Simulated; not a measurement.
CH₆ClGa: geometry relaxation

The run: geometry relaxation of CH₆ClGa. Method and program: RKS r2SCAN-D4/def2-SVP.

The input holds or restrains some coordinates. It belongs to a series of runs on one base structure; here: pulled along the bonds that form and break, towards end B. Figures and captions count atoms from 1; the log counts them from 0 in places.

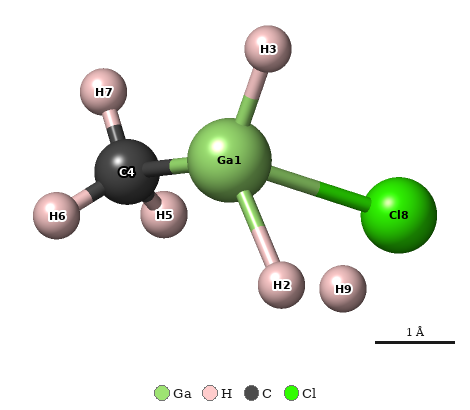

*The structure as given in the input (ball-and-stick view, seen at a tilt; atoms are numbered from 1 in the order of the input). Sticks mark near contacts.*

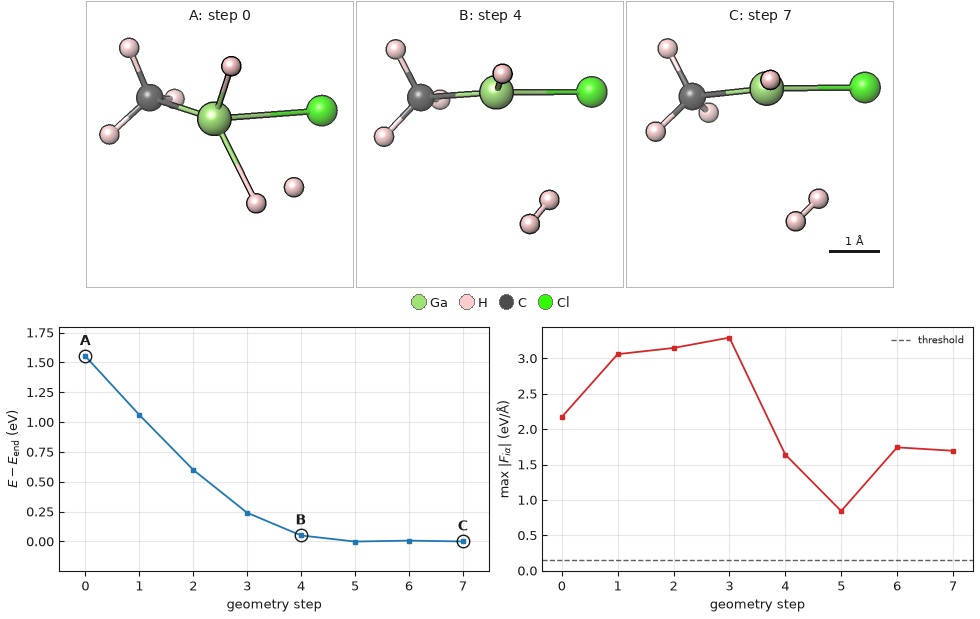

*Frames of the restrained relaxation (ball-and-stick view, seen at a tilt) above the curves, on which the letters mark them (the first geometry is step 0 here and step 1 in the log).*

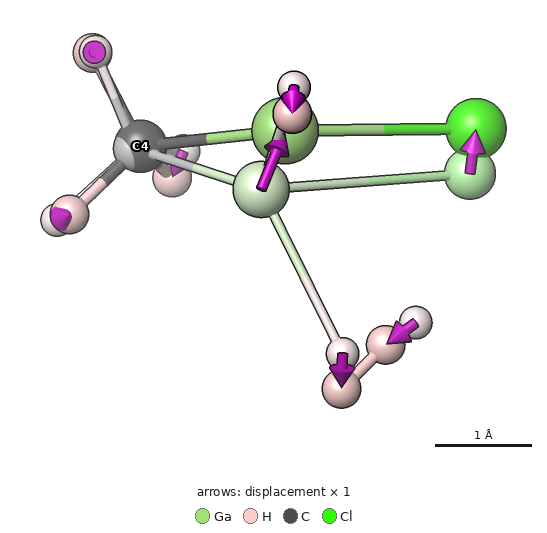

*Start (faint) and end (solid) with the displacements as pink arrows, at true length (ball-and-stick view, seen at a tilt). The two geometries are laid on each other by the best rigid fit.*

Over 7 geometry steps the energy falls by 1.553 eV. The largest force component goes from 2.2 to 1.7 eV/Å. The atom that moves furthest after the best rigid fit is Ga1 (0.70 Å). Largest moves by element: Ga 0.70 Å, Cl 0.48 Å, H 0.40 Å, C 0.06 Å. Distances before and after: Ga1–H2 1.920 → 2.768 Å, Ga1–Cl8 2.540 → 2.221 Å, H2–H9 0.987 → 0.720 Å, Ga1–C4 1.980 → 1.945 Å. New bonds form: H2–H9 (0.99 → 0.72 Å). Among the angles that change: H3–Ga1–Cl8 97.0° → 113.0°, C4–Ga1–Cl8 101.2° → 115.3°, H3–Ga1–C4 120.0° → 131.7°. (Atoms are counted from 1 in the order of the input.)

These pictures come from the run below.

Input
```yaml
crystal:
  periodic: [false, false, false]
  atoms:
    - { symbol: Ga, position_ang: [0.0, 0.0, 0.0] }
    - { symbol: H, position_ang: [0.0, 0.0, 1.92] }
    - { symbol: H, position_ang: [1.3596, 0.0, -0.785] }
    - { symbol: C, position_ang: [-1.7147, 0.0, -0.99] }
    - { symbol: H, position_ang: [-2.2748, -0.9305, -0.7608] }
    - { symbol: H, position_ang: [-2.3188, 0.8797, -0.6846] }
    - { symbol: H, position_ang: [-1.513, 0.0508, -2.0803] }
    - { symbol: Cl, position_ang: [0.1062, -2.4081, 0.8009] }
    - { symbol: H, position_ang: [0.0434, -0.9851, 1.9581] }
basis:
  gaussian: { orbitals: def2-SVP }
hamiltonian:
  xc: r2scan
  dispersion: d4
relax:
  f_tol: 0.15
  max_steps: 25
  restrain:
    - { distance: [0, 7], at: 2.24, k: 30.0 }
    - { distance: [8, 1], at: 0.66, k: 30.0 }
    - { distance: [0, 1], at: 2.77, k: 30.0 }
    - { distance: [8, 7], at: 2.57, k: 30.0 }
```

Launched with:
```bash
dft run input.yaml --threads 2 --pin off --max-ram 3072MiB --backend cpu --events-out ev --progress --plain --runs-dir out
```

Output
```
The last accepted step is kept in [file] (removed where the run ends without a failure and the disk answers)
Engine: dft, aarch64-unknown-linux-gnu
Functional definition: r2SCAN
  parameter k0 = 0.174
  parameter k1 = 0.065
  parameter a1 = 4.9479
  exchange = r2scan_x(k0 = k0, k1 = k1, a1 = a1)
  correlation = r2scan_c
1056 factors; their error is unknown
mean field evaluation 1: about -66014.6387 eV, gradient 5.5e1 eV
mean field evaluation 2: about -66000.6930 eV, gradient 8.4e1 eV
mean field evaluation 4: about -66021.5019 eV, gradient 3.1e0 eV
mean field evaluation 8: about -66021.5318 eV, gradient 1.6e-1 eV
mean field evaluation 16: about -66021.4858 eV, gradient 8.1e-5 eV
mean field -66021.48584833 eV, -2426.2448539556 hartree, gradient 2.6e-5 eV, S^2 0.000000; 0 other end points of the search recorded, 0 dependent functions left out
the calculation of the forces begins
reference -66021.48585877 eV, -2426.2448543395 hartree; 30, 30 occupied and 64, 64 virtual orbitals, 1056 factors
relax step   1: F+E_penalty+E_count = -66021.53018869 eV  Δ(F+E_penalty+E_count) = +0.000e0 eV  max|allowed force component| = 2.171e0 eV/Å  E_restraint = 21.88831538 eV  max|allowed force component, restraints' pulls added| = 2.786e1 eV/Å  Δτ_max = 0.0000 Å  (28 SCF iters, accepted)
  distance Ga 0 - Cl 7 = 2.5400 Å
  distance H 8 - H 1 = 0.9868 Å
  distance Ga 0 - H 1 = 1.9200 Å
  distance H 8 - Cl 7 = 1.8352 Å
these checks for a lower state are left out or cut short: starts, cluster_reference, orbital_swaps, neighbouring_geometries, increment
1056 factors; their error is unknown
mean field -66021.98134871 eV, -2426.2630632589 hartree, gradient 1.5e-5 eV, S^2 0.000000; 0 other end points of the search recorded, 0 dependent functions left out
the calculation of the forces begins
reference -66021.98135939 eV, -2426.2630636514 hartree; 30, 30 occupied and 64, 64 virtual orbitals, 1056 factors
relax step   2: F+E_penalty+E_count = -66022.02148783 eV  Δ(F+E_penalty+E_count) = -4.913e-1 eV  max|allowed force component| = 3.059e0 eV/Å  E_restraint = 7.95477585 eV  max|allowed force component, restraints' pulls added| = 1.519e1 eV/Å  Δτ_max = 0.1949 Å  (34 SCF iters, accepted)
  distance Ga 0 - Cl 7 = 2.4739 Å
  distance H 8 - H 1 = 0.7891 Å
  distance Ga 0 - H 1 = 2.2597 Å
  distance H 8 - Cl 7 = 2.1244 Å
these checks for a lower state are left out or cut short: starts, cluster_reference, orbital_swaps, neighbouring_geometries, increment
1056 factors; their error is unknown
mean field evaluation 32: about -66022.4423 eV, gradient 4.3e-4 eV
mean field -66022.44229381 eV, -2426.2800026787 hartree, gradient 1.9e-5 eV, S^2 0.000000; 0 other end points of the search recorded, 0 dependent functions left out
the calculation of the forces begins
reference -66022.44230455 eV, -2426.2800030735 hartree; 30, 30 occupied and 64, 64 virtual orbitals, 1056 factors
relax step   3: F+E_penalty+E_count = -66022.48222615 eV  Δ(F+E_penalty+E_count) = -4.607e-1 eV  max|allowed force component| = 3.147e0 eV/Å  E_restraint = 1.44380600 eV  max|allowed force component, restraints' pulls added| = 7.191e0 eV/Å  Δτ_max = 0.1949 Å  (33 SCF iters, accepted)
  distance Ga 0 - Cl 7 = 2.3464 Å
  distance H 8 - H 1 = 0.6972 Å
  distance Ga 0 - H 1 = 2.5441 Å
  distance H 8 - Cl 7 = 2.3897 Å
these checks for a lower state are left out or cut short: starts, cluster_reference, orbital_swaps, neighbouring_geometries, increment
1056 factors; their error is unknown
mean field -66022.80231077 eV, -2426.2932330579 hartree, gradient 1.9e-5 eV, S^2 0.000000; 0 other end points of the search recorded, 0 dependent functions left out
the calculation of the forces begins
reference -66022.80232157 eV, -2426.2932334551 hartree; 30, 30 occupied and 64, 64 virtual orbitals, 1056 factors
relax step   4: F+E_penalty+E_count = -66022.84198208 eV  Δ(F+E_penalty+E_count) = -3.598e-1 eV  max|allowed force component| = 3.293e0 eV/Å  E_restraint = 0.01981329 eV  max|allowed force component, restraints' pulls added| = 2.451e0 eV/Å  Δτ_max = 0.1945 Å  (30 SCF iters, accepted)
  distance Ga 0 - Cl 7 = 2.2181 Å
  distance H 8 - H 1 = 0.6889 Å
  distance Ga 0 - H 1 = 2.7676 Å
  distance H 8 - Cl 7 = 2.5693 Å
these checks for a lower state are left out or cut short: starts, cluster_reference, orbital_swaps, neighbouring_geometries, increment
1056 factors; their error is unknown
mean field -66022.99239675 eV, -2426.3002185891 hartree, gradient 1.1e-5 eV, S^2 0.000000; 0 other end points of the search recorded, 0 dependent functions left out
the calculation of the forces begins
reference -66022.99240754 eV, -2426.3002189854 hartree; 30, 30 occupied and 64, 64 virtual orbitals, 1056 factors
relax step   5: F+E_penalty+E_count = -66023.03213576 eV  Δ(F+E_penalty+E_count) = -1.902e-1 eV  max|allowed force component| = 1.642e0 eV/Å  E_restraint = 0.06872484 eV  max|allowed force component, restraints' pulls added| = 5.171e-1 eV/Å  Δτ_max = 0.1950 Å  (29 SCF iters, accepted)
  distance Ga 0 - Cl 7 = 2.2228 Å
  distance H 8 - H 1 = 0.7208 Å
  distance Ga 0 - H 1 = 2.7836 Å
  distance H 8 - Cl 7 = 2.5900 Å
these checks for a lower state are left out or cut short: starts, cluster_reference, orbital_swaps, neighbouring_geometries, increment
1056 factors; their error is unknown
mean field -66023.04368662 eV, -2426.3021034571 hartree, gradient 2.6e-5 eV, S^2 0.000000; 0 other end points of the search recorded, 0 dependent functions left out
the calculation of the forces begins
reference -66023.04369740 eV, -2426.3021038532 hartree; 30, 30 occupied and 64, 64 virtual orbitals, 1056 factors
relax step   6: F+E_penalty+E_count = -66023.08347161 eV  Δ(F+E_penalty+E_count) = -5.134e-2 eV  max|allowed force component| = 8.430e-1 eV/Å  E_restraint = 0.10586660 eV  max|allowed force component, restraints' pulls added| = 1.575e0 eV/Å  Δτ_max = 0.1274 Å  (26 SCF iters, accepted)
  distance Ga 0 - Cl 7 = 2.2267 Å
  distance H 8 - H 1 = 0.7421 Å
  distance Ga 0 - H 1 = 2.7656 Å
  distance H 8 - Cl 7 = 2.5809 Å
these checks for a lower state are left out or cut short: starts, cluster_reference, orbital_swaps, neighbouring_geometries, increment
1056 factors; their error is unknown
mean field -66023.03561692 eV, -2426.3018069011 hartree, gradient 2.5e-5 eV, S^2 0.000000; 0 other end points of the search recorded, 0 dependent functions left out
the calculation of the forces begins
reference -66023.03562766 eV, -2426.3018072956 hartree; 30, 30 occupied and 64, 64 virtual orbitals, 1056 factors
relax step   7: F+E_penalty+E_count = -66023.07550296 eV  Δ(F+E_penalty+E_count) = +7.969e-3 eV  max|allowed force component| = 1.743e0 eV/Å  E_restraint = 0.05803263 eV  max|allowed force component, restraints' pulls added| = 1.529e-1 eV/Å  Δτ_max = 0.1319 Å  (27 SCF iters, accepted)
  distance Ga 0 - Cl 7 = 2.2216 Å
  distance H 8 - H 1 = 0.7190 Å
  distance Ga 0 - H 1 = 2.7683 Å
  distance H 8 - Cl 7 = 2.5771 Å
these checks for a lower state are left out or cut short: starts, cluster_reference, orbital_swaps, neighbouring_geometries, increment
1056 factors; their error is unknown
mean field evaluation 64: about -66023.0909 eV, gradient 2.0e-2 eV
mean field -66023.04290277 eV, -2426.3020746510 hartree, gradient 1.7e-5 eV, S^2 0.000000; 0 other end points of the search recorded, 0 dependent functions left out
the calculation of the forces begins
reference -66023.04291353 eV, -2426.3020750464 hartree; 30, 30 occupied and 64, 64 virtual orbitals, 1056 factors
relax step   8: F+E_penalty+E_count = -66023.08279741 eV  Δ(F+E_penalty+E_count) = -7.294e-3 eV  max|allowed force component| = 1.695e0 eV/Å  E_restraint = 0.06022953 eV  max|allowed force component, restraints' pulls added| = 7.240e-2 eV/Å  Δτ_max = 0.0730 Å  (29 SCF iters, accepted)
  distance Ga 0 - Cl 7 = 2.2214 Å
  distance H 8 - H 1 = 0.7200 Å
  distance Ga 0 - H 1 = 2.7681 Å
  distance H 8 - Cl 7 = 2.5778 Å
1056 factors; their error is unknown
mean field -66023.04290277 eV, -2426.3020746510 hartree, gradient 1.7e-5 eV, S^2 0.000000; 1 other end points of the search recorded, 0 dependent functions left out
the calculation of the forces begins
reference -66023.04291353 eV, -2426.3020750465 hartree; 30, 30 occupied and 64, 64 virtual orbitals, 1056 factors
Total energy: -66023.08280817 eV, -2426.3035411473 hartree
Atom 0 at     0.098218    -0.542737    -0.448747 Å, force     0.120191    -0.476180     0.260501 eV/Å
Atom 1 at    -0.196477     0.047460     2.239580 Å, force    -0.259680     1.694766     0.485094 eV/Å
Atom 2 at     1.452699     0.218488    -0.549443 Å, force    -0.026954    -0.017430    -0.000798 eV/Å
Atom 3 at    -1.705985    -0.048962    -0.982212 Å, force    -0.054229     0.029744     0.013541 eV/Å
Atom 4 at    -2.442238    -0.745122    -0.556609 Å, force    -0.006608    -0.000054     0.017173 eV/Å
Atom 5 at    -1.942683     0.978732    -0.661174 Å, force     0.006428    -0.034287    -0.012648 eV/Å
Atom 6 at    -1.794771    -0.082387    -2.080526 Å, force     0.023912     0.003137    -0.004034 eV/Å
Atom 7 at     0.312708    -2.586961     0.393690 Å, force    -0.021761     0.317620    -0.370722 eV/Å
Atom 8 at    -0.093571    -0.631711     2.023741 Å, force     0.218703    -1.517315    -0.388109 eV/Å
Dipole moment:    -0.220705     0.495029    -0.182510 e Å
```

Trajectory as extended XYZ (Å, eV, eV/Å), 8 frames, from step=1 to step=8
```
9
Properties=species:S:1:pos:R:3:forces:R:3 step=1 energy=-66021.53019
Ga    0.0000    0.0000    0.0000   -0.0209  -2.1706  -0.3705
H     0.0000    0.0000    1.9200    0.0344  -0.5064  -0.0936
H     1.3596    0.0000   -0.7850    0.1829   0.5738   0.6279
C    -1.7147    0.0000   -0.9900   -0.4023   0.5160   0.6707
H    -2.2748   -0.9305   -0.7608    0.2241   0.3171   0.0184
H    -2.3188    0.8797   -0.6846   -0.0861  -0.2999  -0.2995
H    -1.5130    0.0508   -2.0803    0.1547   0.0488   0.3602
Cl    0.1062   -2.4081    0.8009   -0.0606   0.5384   0.2481
H     0.0434   -0.9851    1.9581   -0.0263   0.9827  -1.1615
9
Properties=species:S:1:pos:R:3:forces:R:3 step=2 energy=-66022.02149
Ga    0.0048   -0.1095   -0.1466   -0.1480  -3.0594   0.0201
H     0.0017   -0.0341    2.1119   -0.0207   0.5180   0.2219
H     1.3734    0.0060   -0.7865    0.7889   0.6980   0.2953
C    -1.7269    0.0024   -0.9930   -0.5653   0.4541   0.4417
H    -2.2744   -0.9284   -0.7605    0.1074   0.1985  -0.0011
H    -2.3213    0.8793   -0.6864   -0.1012  -0.1210  -0.2244
H    -1.5129    0.0517   -2.0778    0.0117   0.0638   0.1705
Cl    0.1072   -2.4413    0.6735   -0.0688   0.9076  -0.6696
H     0.0363   -0.8194    2.0437   -0.0041   0.3403  -0.2545
9
Properties=species:S:1:pos:R:3:forces:R:3 step=3 energy=-66022.48223
Ga    0.0069   -0.2561   -0.2749    0.0724  -2.4000   0.3190
H     0.0005   -0.0151    2.2577   -0.1422   3.1471   0.6015
H     1.3955    0.0219   -0.7836    0.8006   0.6178   0.1202
C    -1.7391    0.0067   -0.9920   -0.3722   0.1155   0.0487
H    -2.2755   -0.9258   -0.7614   -0.1351   0.1148  -0.0795
H    -2.3238    0.8813   -0.6873   -0.0513   0.0762  -0.0569
H    -1.5156    0.0545   -2.0749   -0.2280   0.0540   0.0538
Cl    0.1076   -2.4559    0.5353   -0.0661   0.9230  -0.5948
H     0.0314   -0.7046    2.1595    0.1221  -2.6484  -0.4119
9
Properties=species:S:1:pos:R:3:forces:R:3 step=4 energy=-66022.84198
Ga    0.0233   -0.4233   -0.3730    0.7135  -0.5869   0.0474
H    -0.0016    0.0373    2.3559   -0.1413   3.2932   0.6350
H     1.4664    0.0861   -0.7588   -0.3152   0.0789   0.2646
C    -1.7501   -0.0023   -0.9948    0.0169  -0.1733  -0.1638
H    -2.3203   -0.9165   -0.7812   -0.2419   0.0835  -0.0741
H    -2.3011    0.8880   -0.6716    0.1215   0.0831   0.0864
H    -1.5636    0.0605   -2.0836   -0.2907   0.0540  -0.0121
Cl    0.1078   -2.4823    0.4477    0.0105   0.1999  -0.2648
H     0.0270   -0.6408    2.2376    0.1266  -3.0324  -0.5185
9
Properties=species:S:1:pos:R:3:forces:R:3 step=5 energy=-66023.03214
Ga    0.0575   -0.5189   -0.3802    0.1015  -0.3953   0.1111
H    -0.0409    0.0985    2.3323   -0.1127   1.6416   0.5731
H     1.4566    0.1315   -0.6337   -0.1071  -0.0294   0.1343
C    -1.7318   -0.0275   -0.9796   -0.0295  -0.2622  -0.2588
H    -2.3840   -0.8975   -0.7910   -0.0438   0.1804   0.0178
H    -2.2002    0.8904   -0.5879    0.1982  -0.0837   0.0463
H    -1.6301    0.0798   -2.0797   -0.1210   0.0651   0.1641
Cl    0.1558   -2.5827    0.4395    0.0223   0.3684  -0.3087
H     0.0051   -0.5668    2.0586    0.0921  -1.4849  -0.4792
9
Properties=species:S:1:pos:R:3:forces:R:3 step=6 energy=-66023.08347
Ga    0.0779   -0.5048   -0.4409    0.0745  -0.5993   0.3369
H    -0.0717    0.0896    2.2559   -0.0613   0.8430   0.1595
H     1.4709    0.1732   -0.5913   -0.0618   0.0224   0.0283
C    -1.7259   -0.0412   -1.0005   -0.2225  -0.1704  -0.1841
H    -2.4228   -0.8509   -0.7055    0.1738   0.2380  -0.0434
H    -2.0956    0.9241   -0.6122    0.1133  -0.0955  -0.0538
H    -1.7139    0.0119   -2.1096   -0.0767   0.0648   0.2229
Cl    0.1995   -2.5508    0.4291    0.0303   0.3170  -0.3834
H    -0.0305   -0.6442    2.1533    0.0304  -0.6200  -0.0829
9
Properties=species:S:1:pos:R:3:forces:R:3 step=7 energy=-66023.07550
Ga    0.0882   -0.5506   -0.4363    0.0389  -0.4837   0.2079
H    -0.1452    0.0669    2.2521   -0.2248   1.7429   0.5094
H     1.4311    0.2270   -0.5460    0.0156  -0.0500   0.0259
C    -1.7112   -0.0659   -0.9964    0.0416   0.1529   0.1016
H    -2.4430   -0.7894   -0.6145   -0.0533  -0.0258  -0.0608
H    -1.9664    0.9414   -0.6322   -0.0150   0.0126   0.0761
H    -1.7665   -0.0163   -2.0937   -0.0162  -0.1213  -0.0864
Cl    0.2600   -2.5950    0.4158    0.0290   0.3399  -0.3633
H    -0.0589   -0.6113    2.0296    0.1842  -1.5673  -0.4104
9
Properties=species:S:1:pos:R:3:forces:R:3 step=8 energy=-66023.08280
Ga    0.0982   -0.5427   -0.4487    0.1202  -0.4762   0.2605
H    -0.1965    0.0475    2.2396   -0.2597   1.6948   0.4851
H     1.4527    0.2185   -0.5494   -0.0270  -0.0174  -0.0008
C    -1.7060   -0.0490   -0.9822   -0.0542   0.0297   0.0135
H    -2.4422   -0.7451   -0.5566   -0.0066  -0.0001   0.0172
H    -1.9427    0.9787   -0.6612    0.0064  -0.0343  -0.0126
H    -1.7948   -0.0824   -2.0805    0.0239   0.0031  -0.0040
Cl    0.3127   -2.5870    0.3937   -0.0218   0.3176  -0.3707
H    -0.0936   -0.6317    2.0237    0.2187  -1.5173  -0.3881
```

Results in brief

```csv
quantity,value
outcome,converged under the restraints of the input
total energy,−66023.0828 eV
mean-field energy,−66023.0429 eV
"largest force (length of the vector) at the end, held atoms and coordinates included",1.782 eV/Å
hardware,"2 threads of Arm Neoverse V1, 24 GiB of memory available, shared host"
wall time,36 s (CPU time 69 s)
peak memory,0.15 GiB
```
